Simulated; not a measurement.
**Fe3Pb: one candidate structure**

Aim: relax Fe3Pb from this start, A15 type (Pm-3n, No. 223), and see where it ends.

Program: an electronic-structure code. Level of theory: DFT PBE, scalar-relativistic, plane waves, PAW. These are calculated values, not measurements.

### 1 The system as given

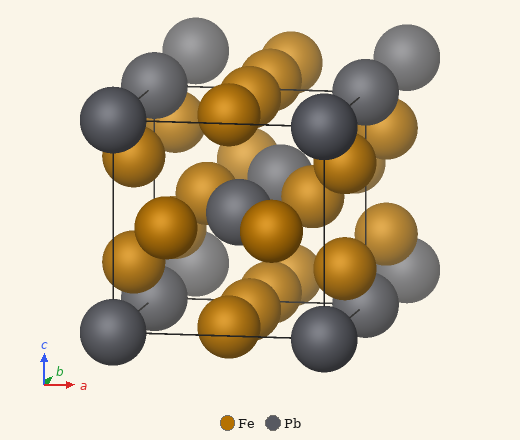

Start, viewed slightly off an axis; iron orange, lead dark grey. 1×2×1 cells are drawn. Atoms on the faces are drawn again on the opposite ones.

As a file:

```
CELL_PARAMETERS angstrom
5.08690 0.00000 0.00000
0.00000 5.08690 0.00000
0.00000 0.00000 5.08690
ATOMIC_POSITIONS crystal
Fe 0.00000 0.50000 0.25000
Fe 0.00000 0.50000 0.75000
Fe 0.25000 0.00000 0.50000
Fe 0.75000 0.00000 0.50000
Fe 0.50000 0.75000 0.00000
Fe 0.50000 0.25000 0.00000
Pb 0.00000 0.00000 0.00000
Pb 0.50000 0.50000 0.50000
```

### 2 Quick check of gap, pressure and forces

input.yaml reads:

```yaml
crystal:
  lattice:
    - [5.0868975922, 0.0, 0.0]
    - [0.0, 5.0868975922, 0.0]
    - [0.0, 0.0, 5.0868975922]
  atoms:
    - { symbol: Fe, position: [0.0, 0.5, 0.25], spin: 4.0 }
    - { symbol: Fe, position: [0.0, 0.5, 0.75], spin: 4.0 }
    - { symbol: Fe, position: [0.25, 0.0, 0.5], spin: 4.0 }
    - { symbol: Fe, position: [0.75, 0.0, 0.5], spin: 4.0 }
    - { symbol: Fe, position: [0.5, 0.75, 0.0], spin: 4.0 }
    - { symbol: Fe, position: [0.5, 0.25, 0.0], spin: 4.0 }
    - { symbol: Pb, position: [0.0, 0.0, 0.0] }
    - { symbol: Pb, position: [0.5, 0.5, 0.5] }
basis:
  ecutwfc: 420
kpoints:
  mp_grid: { grid: [4, 4, 4] }
hamiltonian:
  xc: pbe
scf:
  occupations: { method: gaussian, width: 0.1 }
  lower_state_search: "off"
output:
  forces: true
  stress: true
  eigenvalues: true
  populations: true
magnetization:
  spin_polarized: true
```

Started as:

```
$ dft run input.yaml --threads 1 --pin off --max-ram 2560MiB --backend cpu --events-out ev --progress --plain --runs-dir out
```

The program printed:

```text
[... 40 lines left out ...]
SCF 1 converged in 10 iterations: F = -50691.990404 eV  dr2 = 9.57e-8
SCF converged after 10 iterations
Magnetization: 16.5606 μB (70.2803 up, 53.7197 down)
Absolute magnetization: 17.7359 μB (∫|ρ↑−ρ↓|, with the PAW one-centre terms)
Spin contamination: 0.4186 ħ² per cell (⟨S²⟩ above its minimum at these occupations)
Per-site moments (μB) at R_I (Å): [(2.810054488921667, 1.04917262839125), (2.8100544889216685, 1.04917262839125), (2.8100544889216716, 1.04917262839125), (2.8100544889216716, 1.04917262839125), (2.8100544889216716, 1.04917262839125), (2.810054488921672, 1.04917262839125), (-0.045797982323461627, 1.1730106586074804), (-0.04579798232345994, 1.1730106586074804)]
Free energy (F): -50691.990404 eV
Harris-Foulkes:  -50691.990404 eV  (|F-HF|=1.82e-10)
Internal energy: -50691.966830 eV  (E = F + TS)
E sigma→0 (E₀):  -50691.978617 eV
Entropy (-TS):   -0.023574 eV (-2.947 meV/atom)
Fermi energy:    14.687671 eV
--- Per-component energies (eV) ---
  E_band       = -1619.647176
  E_kinetic    = 2658.434628
  E_local      = -16385.746358  (includes V_loc(G=0)·N_el)
  E_nonlocal   = 2048.107671
  E_hartree    = 6863.710721
  E_xc         = -1132.389961
  E_vxc        = -1154.678559  (∫ρ·V_xc dr)
  E_paw        = -29040.536074  (= ΣΔE_a)
  E_vpaw       = -2513.157508  (= ΣTr[D̂ρ^β])
  E_aug_tail   = 0.005717  (compensation charges beyond the density's cutoff)
  E_ewald      = -15703.553173
  E_smearing   = -0.023574  (= −TS)
  E_closure    = -0.000000  (closes the sum)
  Σ components = -50691.990404   (vs F -50691.990404, Δ=0.00e0)
--- Forces (eV/Å), atoms counted from 1 ---
  atom   1  Fe     0.00000000     0.00000000     0.00000000
  atom   2  Fe     0.00000000     0.00000000     0.00000000
  atom   3  Fe     0.00000000    -0.00000000     0.00000000
  atom   4  Fe    -0.00000000     0.00000000     0.00000000
  atom   5  Fe     0.00000000     0.00000000     0.00000000
  atom   6  Fe    -0.00000000    -0.00000000     0.00000000
  atom   7  Pb     0.00000000     0.00000000     0.00000000
  atom   8  Pb     0.00000000    -0.00000000     0.00000000
  max |Σ_I F_I| component: 9.25e-18 eV/Å
--- Stress (GPa, compression-positive) ---
       -8.282262       0.000000       0.000000
       -0.000000      -8.282262       0.000000
        0.000000       0.000000      -8.282262
  P = ⅓ Tr σ = -8.2823 GPa (-82.823 kbar)
--- Band table (eV; the first three rows and the last of 20) ---
  k-point 0 ↑: bands = ["-73.8525", "-73.8487", "-73.8487", "-73.8284", "-73.8284", "-73.8284", "-39.9610", "-39.9610", "-39.9610", "-39.9360", "-39.9360", "-39.9360", "-39.9330", "-39.9330", "-39.9330", "-39.9259", "-39.9259", "-39.9259", "-39.8995", "-39.8995", "-39.8891", "-39.7030", "-39.7030", "-39.7030", "-2.0108", "-2.0108", "-1.9788", "-1.9788", "-1.9717", "-1.9717", "-1.9717", "-1.9227", "-1.9227", "-1.9227", "3.8345", "5.9345", "10.5116", "10.5116", "10.5116", "10.8363", "10.8363", "10.8363", "10.8663", "10.8663", "11.2148", "11.3643", "11.3643", "11.3643", "11.6326", "12.0096", "12.0096", "12.0331", "12.0331", "12.0331", "12.5340", "12.5340", "12.5340", "12.9752", "12.9752", "13.0405", "13.0405", "13.0405", "13.0406", "13.0406", "13.0406", "13.5407", "14.3350", "14.3350", "14.3350", "14.6103", "14.6103", "15.7989", "17.6233", "17.6233", "17.6233", "19.5059", "19.5059", "20.1643", "20.1643", "20.1643", "20.9619", "20.9619", "20.9619", "23.1718", "24.4986", "24.4986", "24.4986", "25.5664", "25.5664"]
  k-point 1 ↑: bands = ["-73.8514", "-73.8491", "-73.8463", "-73.8315", "-73.8284", "-73.8284", "-39.9601", "-39.9601", "-39.9579", "-39.9404", "-39.9385", "-39.9385", "-39.9320", "-39.9303", "-39.9303", "-39.9271", "-39.9271", "-39.9269", "-39.8979", "-39.8939", "-39.8672", "-39.7315", "-39.7031", "-39.7031", "-2.0048", "-2.0030", "-1.9820", "-1.9798", "-1.9683", "-1.9683", "-1.9648", "-1.9332", "-1.9332", "-1.9302", "4.1488", "5.7024", "9.9231", "10.2317", "10.5740", "10.5740", "10.9186", "10.9186", "11.0826", "11.2743", "11.3629", "11.3789", "11.4127", "11.4127", "11.7124", "12.0092", "12.0179", "12.0355", "12.0761", "12.0761", "12.4994", "12.5502", "12.5502", "12.8517", "12.8811", "13.0091", "13.0091", "13.0994", "13.0994", "13.1045", "13.1189", "13.2504", "13.7472", "14.2001", "14.2556", "14.2556", "15.4817", "16.5424", "16.6272", "16.6272", "18.1448", "18.1588", "20.1705", "20.1705", "20.5286", "21.3322", "21.4001", "22.6138", "22.6138", "22.9265", "22.9265", "23.1140", "23.4367", "25.2511", "27.4724"]
  k-point 2 ↑: bands = ["-73.8501", "-73.8501", "-73.8391", "-73.8391", "-73.8284", "-73.8284", "-39.9592", "-39.9592", "-39.9496", "-39.9496", "-39.9392", "-39.9392", "-39.9306", "-39.9306", "-39.9294", "-39.9294", "-39.9270", "-39.9270", "-39.8952", "-39.8952", "-39.7998", "-39.7998", "-39.7031", "-39.7031", "-1.9937", "-1.9937", "-1.9863", "-1.9863", "-1.9601", "-1.9601", "-1.9484", "-1.9484", "-1.9478", "-1.9478", "4.9482", "4.9482", "9.6840", "9.6840", "10.5996", "10.5996", "11.0098", "11.0098", "11.3899", "11.3899", "11.7143", "11.7143", "11.7365", "11.7365", "11.8209", "11.8209", "11.8885", "11.8885", "11.9112", "11.9112", "12.5155", "12.5155", "12.5671", "12.5671", "12.7979", "12.7979", "12.9745", "12.9745", "13.1429", "13.1429", "13.4878", "13.4878", "13.6670", "13.6670", "13.9136", "13.9136", "15.9104", "15.9104", "16.0986", "16.0986", "19.4185", "19.4185", "20.8410", "20.8410", "20.9691", "20.9691", "21.1804", "21.1804", "21.5591", "21.5591", "24.6881", "24.6881", "25.3562", "25.3562", "27.1584"]
  k-point 9 ↓: bands = ["-70.6236", "-70.6236", "-70.6236", "-70.6236", "-70.6236", "-70.6236", "-36.7827", "-36.7827", "-36.7661", "-36.7661", "-36.7661", "-36.7661", "-36.7661", "-36.7661", "-36.7564", "-36.7564", "-36.7564", "-36.7564", "-36.7152", "-36.7152", "-36.7152", "-36.7152", "-36.7152", "-36.7152", "-1.9877", "-1.9877", "-1.9877", "-1.9877", "-1.9761", "-1.9761", "-1.9761", "-1.9761", "-1.9761", "-1.9761", "5.6280", "5.6280", "10.5400", "10.5400", "10.5400", "10.5400", "10.5400", "10.5400", "13.9023", "13.9023", "13.9023", "13.9023", "13.9023", "13.9023", "14.3400", "14.3400", "14.3400", "14.3400", "14.3400", "14.3400", "14.8569", "14.8569", "14.8569", "14.8569", "15.4805", "15.4805", "15.4805", "15.4805", "15.4805", "15.4805", "15.9307", "15.9307", "15.9307", "15.9307", "15.9307", "15.9307", "16.1060", "16.1060", "21.5655", "21.5655", "23.1422", "23.1422", "23.1422", "23.1422", "23.1422", "23.1422", "24.6676", "24.6676", "24.6676", "24.6676", "24.7733", "24.7733", "24.7733", "24.7733", "24.7733"]
--- Löwdin populations: 8 sites ---
  site symbol       q [e]    m [muB]
     0     Fe     15.4977     2.8418
     1     Fe     15.4977     2.8418
     2     Fe     15.4977     2.8418
     3     Fe     15.4977     2.8418
     4     Fe     15.4977     2.8418
     5     Fe     15.4977     2.8418
     6     Pb     14.8601    -0.0915
     7     Pb     14.8601    -0.0915
  spilling = 0.010431 (of n_electrons = 124.000000)
```

Run time: 24 s. Hardware: 1 thread of Arm Neoverse V1, shared host; peak memory 0.53 GiB.

By site:

| atom | moment in the atom's sphere (μB) | Löwdin electrons |
| --- | --- | --- |
| Fe1 | 2.81 | 15.50 |
| Fe2 | 2.81 | 15.50 |
| Fe3 | 2.81 | 15.50 |
| Fe4 | 2.81 | 15.50 |
| Fe5 | 2.81 | 15.50 |
| Fe6 | 2.81 | 15.50 |
| Pb7 | -0.05 | 14.86 |
| Pb8 | -0.05 | 14.86 |

The Löwdin counts miss 1.29 of the 124 electrons, which the atomic orbitals do not span, so they are no charges.

The probe gives pressure -8.3 GPa, largest force 0.00 eV/Å, gap on this mesh none (metal). Stress or forces are large, so a loose relaxation on a coarse mesh comes first.

(Part 1 of 3 ends here.)
